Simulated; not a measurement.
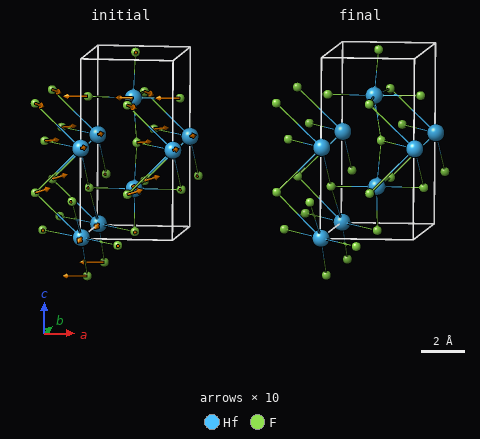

The structure of a crystal of Hf$_{2}$F$_{3}$ (a generated structure, set up in P1) (coarse preliminary run) before (left) and after (right) a relaxation, at one scale. The orange arrows give the displacements (the part carried along by the change of the cell is left out), 10 times their true length.

A ball-and-stick model of the cell of the calculation, seen slightly off an axis.

Level of theory: DFT PBE, scalar-relativistic, plane waves, PAW.

Input
```yaml
crystal:
  lattice:
    - [0.006270299, 4.3819536609, 0.0727066838]
    - [0.0419630704, 0.0727066838, 4.443023494]
    - [8.5153233905, 0.0125405979, 0.0839261407]
  atoms:
    - { symbol: Hf, position: [0.4875720963, 0.5131391208, 0.2430159216] }
    - { symbol: Hf, position: [0.4744864418, 0.5133820783, 0.748012051] }
    - { symbol: Hf, position: [1.0120779844, 1.0042028816, 0.0050310377] }
    - { symbol: Hf, position: [1.0010915007, 1.0051965393, 0.501483493] }
    - { symbol: F, position: [0.5173837195, 0.5005147958, 0.5005581292] }
    - { symbol: F, position: [0.5003148324, 0.4960002533, 1.0051692293] }
    - { symbol: F, position: [0.0011222287, 0.5022840388, 0.2443376073] }
    - { symbol: F, position: [-0.0131499694, 0.4902989329, 0.7537050009] }
    - { symbol: F, position: [0.5130170583, 0.9815208029, 0.2510096656] }
    - { symbol: F, position: [0.5060841074, 0.9934605565, 0.7476778644] }
basis:
  ecutwfc: 420
kpoints:
  mp_grid: { grid: [6, 6, 4] }
hamiltonian:
  xc: pbe
scf:
  occupations: { method: gaussian, width: 0.2 }
  lower_state_search: "off"
output:
  forces: true
  stress: true
  eigenvalues: true
relax:
  adjacent_minimum: "off"
  f_tol: 0.025
  max_steps: 60
  cell: { stress_tol: 0.25 }
```

Launched with:
```bash
dft run input.yaml --threads 1 --pin off --max-ram 2048MiB --backend cpu --events-out ev --progress --plain --runs-dir out
```

### Describe what moved and what it gained.

The run was cut off at its time limit before the relaxation converged, so the last structure is only a point on the way. The largest move relative to the cell is that of F8, 0.13 Å along [−3 −1 0]. Largest moves by element: F 0.13 Å, Hf 0.10 Å. The drawn cell changes as follows: a 4.383 → 4.395 Å (+0.3 %), b 4.444 → 4.457 Å (+0.3 %), c 8.516 → 8.553 Å (+0.4 %), α 88.9° → 86.0°, γ 88.1° → 83.3°; the volume changes by +0.2 %. Among the contacts that change: Hf2–Hf4 3.611 → 3.374 Å, Hf4–F5 3.005 → 2.856 Å, Hf3–F6 3.080 → 2.952 Å, Hf3–F6 (another image) 3.059 → 2.932 Å. Among the angles between lasting bonds that change: F8–Hf2–F10 98.3° → 108.3°, F10–Hf2–F10 172.9° → 165.7°, Hf2–F10–Hf2 172.9° → 165.7°. The space group stays P1 (No. 1). After 1 geometry step the energy has fallen by 1.174 eV per cell of the calculation. The largest force component goes from 0.98 to 1 eV/Å. Pressure: 1.44 GPa at the start and −1.21 GPa at the end. Cost: 5.3 min on 1 thread of Arm Neoverse V2, on a shared host, peak memory 0.94 GiB.
